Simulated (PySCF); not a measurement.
## Run report: CH8O2Si2, NMR shielding calculation

System: CH8O2Si2.
Method: GIAO B3LYP/pcSseg-1 NMR shielding, non-relativistic, IEF-PCM benzene (PySCF 2.14.0).

The geometry comes from this level: GFN2-xTB. Figures and captions count atoms from 1; the log counts them from 0 in places.

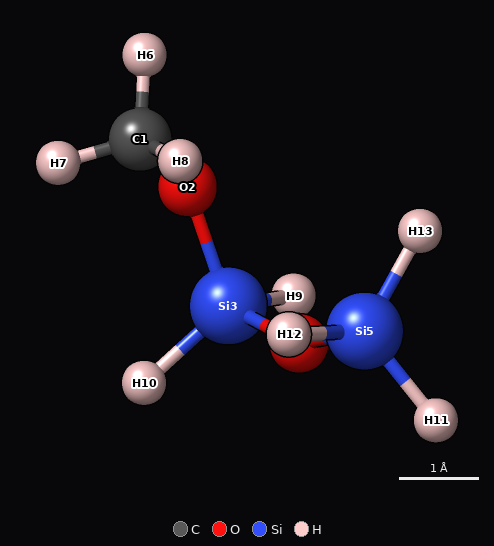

Fig. 1: The structure (ball-and-stick view, seen at a tilt; atoms are numbered from 1 in the order of the input). Bond lengths as drawn: C–H 1.09 Å, C–O 1.40 Å, H–Si 1.45 to 1.47 Å and O–Si 1.62 Å.

**The input**
```
{"job": {"xc": "B3LYP", "basis": "pcSseg-1", "solvent": "benzene", "kind": "nmr", "pop": false}, "charge": 0, "multiplicity": 1}
C     -1.946187     0.502508     0.220594
O     -1.415860    -0.181531    -0.875043
Si    -0.149873    -1.187818    -0.934706
O      1.150622    -0.574890    -0.183443
Si     2.050079     0.546926     0.555344
H     -2.592167     1.296783    -0.157080
H     -2.535439    -0.172529     0.846784
H     -1.149566     0.942338     0.827837
H      0.086090    -1.236494    -2.363849
H     -0.374730    -2.446222    -0.229856
H      3.425795     0.092700     0.378756
H      1.636794     0.567618     1.961257
H      1.810055     1.851097    -0.064323
```

The first line tells a small driver script what to run in PySCF; the rest is the geometry in Å.

Hardware: 1 CPU thread, shared host.

Run as:
```bash
OMP_NUM_THREADS=1 python <driver script> task.json out
```

**Output**
```
coarse grid: 11472 points
cycle   1  E = -772.2272550474  dE =  5.049e-01  |g| = 1.050e+00  |ddm| = 3.189e+00
cycle   2  E = -771.8448438562  dE =  3.824e-01  |g| = 1.765e+00  |ddm| = 2.219e+00
cycle   3  E = -772.4109640921  dE = -5.661e-01  |g| = 9.293e-02  |ddm| = 1.637e+00
cycle   4  E = -772.4121917724  dE = -1.228e-03  |g| = 5.448e-02  |ddm| = 1.098e-01
cycle   5  E = -772.4126767701  dE = -4.850e-04  |g| = 1.712e-02  |ddm| = 4.705e-02
cycle   6  E = -772.4127239267  dE = -4.716e-05  |g| = 2.764e-03  |ddm| = 1.200e-02
cycle   7  E = -772.4127253890  dE = -1.462e-06  |g| = 7.668e-04  |ddm| = 2.246e-03
final grid: 100456 points
cycle   8  E = -772.4630339743  dE = -1.284e-05  |g| = 5.712e-03  |ddm| = 1.160e-02
cycle   9  E = -772.4630300019  dE =  3.972e-06  |g| = 7.392e-03  |ddm| = 7.226e-03
cycle  10  E = -772.4630403295  dE = -1.033e-05  |g| = 8.883e-04  |ddm| = 4.317e-03
cycle  11  E = -772.4630404755  dE = -1.459e-07  |g| = 1.412e-04  |ddm| = 8.113e-04
cycle  12  E = -772.4630404795  dE = -4.078e-09  |g| = 3.063e-05  |ddm| = 1.326e-04
cycle  13  E = -772.4630404797  dE = -1.485e-10  |g| = 9.757e-06  |ddm| = 2.595e-05
```

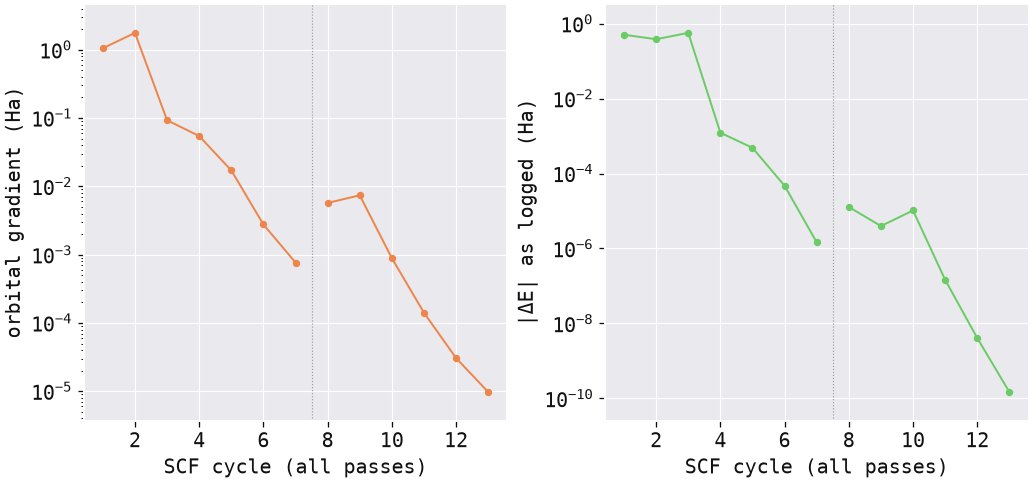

Fig. 2: Convergence of the self-consistent field: orbital gradient and size of the energy change against the SCF cycle. The dotted line marks the change from a coarse to the final integration grid. The first 7 cycles use a coarse grid, the final grid takes over at cycle 8, and the field converges after 13 cycles in all.

```
converged SCF energy = -772.4630404797

GIAO shielding tensors (ppm)
atom      isotropic    diamagn.    paramagn.     s11        s22        s33       span
  0 C      128.876     244.711    -115.835    100.849    107.128    178.652     77.803
  1 O      299.788     397.653     -97.865    227.731    307.742    363.890    136.159
  2 Si     385.103     880.749    -495.646    374.060    382.727    398.522     24.462
  3 O      295.478     400.692    -105.214    237.168    293.912    355.355    118.188
  4 Si     386.898     879.491    -492.593    349.815    357.407    453.472    103.658
  5 H       27.659      28.764      -1.105     23.708     25.615     33.652      9.944
  6 H       27.862      29.338      -1.476     24.076     25.612     33.898      9.822
  7 H       27.810      32.553      -4.742     23.008     27.489     32.934      9.926
  8 H       27.318      30.237      -2.919     23.471     25.265     33.217      9.746
  9 H       26.999      30.331      -3.332     23.211     25.194     32.591      9.381
 10 H       26.774      28.762      -1.988     23.268     25.092     31.963      8.696
 11 H       26.672      30.355      -3.683     23.468     25.293     31.253      7.785
 12 H       26.635      30.442      -3.808     23.355     25.308     31.241      7.885
```

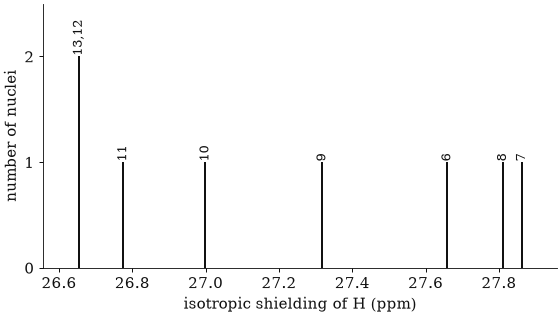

Fig. 3: Isotropic shieldings of the hydrogen nuclei in this fixed geometry, labelled by atom number; shielding grows to the right, so chemical shift grows to the left. The least shielded is H13 (26.6 ppm), the most shielded H7 (27.9 ppm).

**Key numbers**

| quantity | value |
| --- | --- |
| outcome | converged |
| total energy | −772.463040 hartree |
| HOMO | −7.90 eV |
| LUMO | 0.16 eV |
| dipole moment | 1.58 D |
| isotropic shielding, C | 128.9 ppm |
| isotropic shielding, O | 295.5 to 299.8 ppm |
| isotropic shielding, Si | 385.1 to 386.9 ppm |
| isotropic shielding, H | 26.6 to 27.9 ppm |
| wall time | 47 s (CPU time 29 s; the host was busy) |
| peak memory | 0.73 GiB |

Hardware used: one thread of Intel Xeon at 2.5 GHz. The machine was shared with other jobs.
